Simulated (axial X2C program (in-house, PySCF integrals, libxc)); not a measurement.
# IrAl⁻: relativistic diatomic calculation

System: IrAl⁻, single determinant with Ω = 5/2.
Method: PBE0, two-component X2C with atomic mean-field Coulomb and Gaunt terms, Ir dyall-av3z, Al dyall-av3z (cores contracted) (axial X2C program (in-house, PySCF integrals, libxc)).

**Input file**
```
{"zs": [77, 13], "q": -1, "bas": ["dyall-av3z", "dyall-av3z"], "levels": ["PBE0", "HF", "PBE", "r2SCAN0"], "cc": false, "r0": 2.48, "npts": 10, "nst": 2, "ntry": 6}
```

The line is the task of a batch: nuclear charges, charge, bases, the levels to run, a first guess of the distance and further settings. This report covers PBE0 with spin-orbit coupling. The log is that of the reference distance 2.252 Å, started from orbitals converged before.

Hardware: 1 thread of Arm Neoverse N1, 90 GiB of memory available, shared host.

The run was one of a batch that the task file lists, launched with:
```bash
python <driver script> task.json out
```

**Log**
```
two-component X2C + atomic mean field  PBE0
basis functions 234  fitting functions 1275  grid points 5081
iter        total energy     max residual
   1     -18073.038721640     3.77e-06
   2     -18073.038721642     4.07e-06
converged
one-electron -25261.35485148  Coulomb 7340.80621866  exact exchange -91.39958299  xc functional -280.14634941  nuclear repulsion 235.21598052  atomic mean-field constant -16.16013693
```

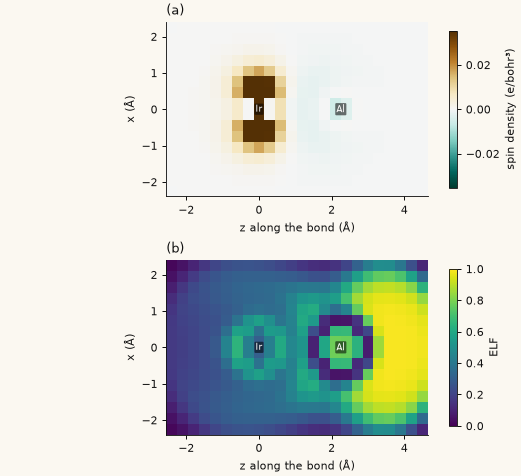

(a) spin density; (b) electron localisation function, in a plane that holds the axis, at 2.25 Å, on points 0.3 Å apart (one half computed, the other mirrored); the structure near the nuclei is finer than these points.

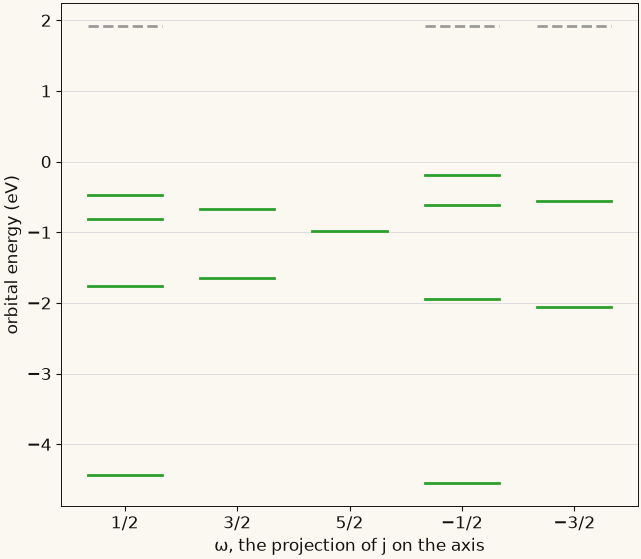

Orbital energies near the frontier at 2.25 Å, filled (solid) and empty (dashed). The highest filled spinor (−1/2; 36 % Ir s, 34 % Al p) lies at −0.19 eV, the lowest empty one (1/2; 98 % Ir p) at 1.91 eV.

**What the run reported**

| quantity | value |
| --- | --- |
| outcome | not converged in a step after the SCF shown |
| wall time | 13 s |
| peak memory | 0.52 GiB |

**Diagnosis**

The SCF whose log is shown converged, but a later step did not. The run therefore gave no full result.
